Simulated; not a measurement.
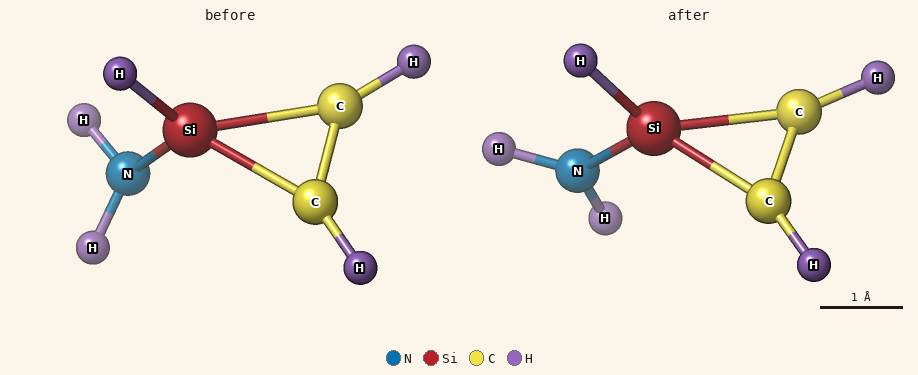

The structure of C$_{2}$H$_{5}$NSi before (left) and after (right) a relaxation, at one scale.

A ball-and-stick model, seen at a tilt.

Computed with RKS PBE0-D4/def2-TZVP. Settings: force threshold 0.005 eV/Å; at most 200 steps.

**What changed between the two?**

An H atom moves most after the best rigid fit: 0.96 Å. By element the largest moves are H 0.96 Å, N 0.16 Å, C 0.12 Å, Si 0.06 Å. Among the contacts that change: C–Si 1.856 → 1.793 Å, H–Si 1.456 → 1.480 Å, N–Si 1.722 → 1.700 Å, C–H 1.076 → 1.086 Å. Bond angles that change, for instance: N–Si–H 115.9° → 105.9°, N–Si–C 118.1° → 124.7°, N–Si–C 118.9° → 124.8°. After 12 accepted moves (14 points after the start) the energy has fallen by 5.57 kcal/mol. The largest force component goes from 1.6 to 0.0016 eV/Å. The line search rejected the trial steps at points 9, 13 of the run, counted from 0. The forces were under the threshold at step 12 (counted from 0), but the run went on from there.

The PBE0-D4/def2-TZVP relaxation behind this (9 atoms in its input) took 53 s of wall time on 2 threads of Arm Neoverse V1. Launch command: `dft run in.yaml --threads 2 --pin off --events-out ev --progress --plain --max-ram 4352MiB`. The host was shared with other jobs. The program was a development build.
